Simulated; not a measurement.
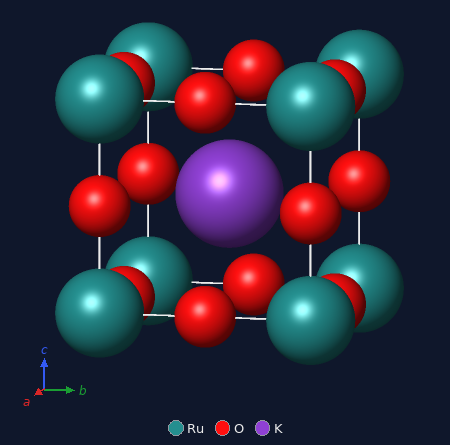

Structure drawing (spheres-only), viewed slightly off an axis. Lines trace the edges of the simulation cell.

```xyz
5
Lattice="3.8319 0.0000 0.0000 0.0000 3.8319 0.0000 0.0000 0.0000 3.8319" Properties=species:S:1:pos:R:3 pbc="T T T"
Ru    0.0000    0.0000    0.0000
O     1.9159    0.0000    0.0000
O     0.0000    1.9159    0.0000
O     0.0000    0.0000    1.9159
K     1.9159    1.9159    1.9159
```

Method used: DFT, PAW plane waves, r2SCAN+U. It ran with plane waves up to 500 eV, k-point mesh 6×6×6, Fermi-Dirac smearing of 0.012 eV, U_eff = 1.60 eV on Ru d, collinear spins. The state is ferromagnetic.

### Give the Bader charge of each element.

K +0.84 e; Ru +2.14 e; O -0.99 e.

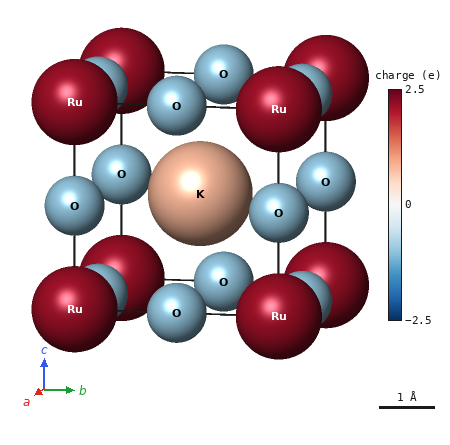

The atoms coloured by those charges.

Shown is a generated cell, made by putting these elements into a known structure type (the compound may or may not exist in this form), as it stood before any relaxation. A calculation with the program used it as input.

At this level of theory the cell isn't at rest (compressed, at 9 GPa), so its distances can differ from those at equilibrium, the more so the softer the solid, and its magnetic state may change on relaxation.

Cost: the run behind this (5 atoms in its input) took 4.2 min of wall time on one thread (processor not recorded). The program was a development build.
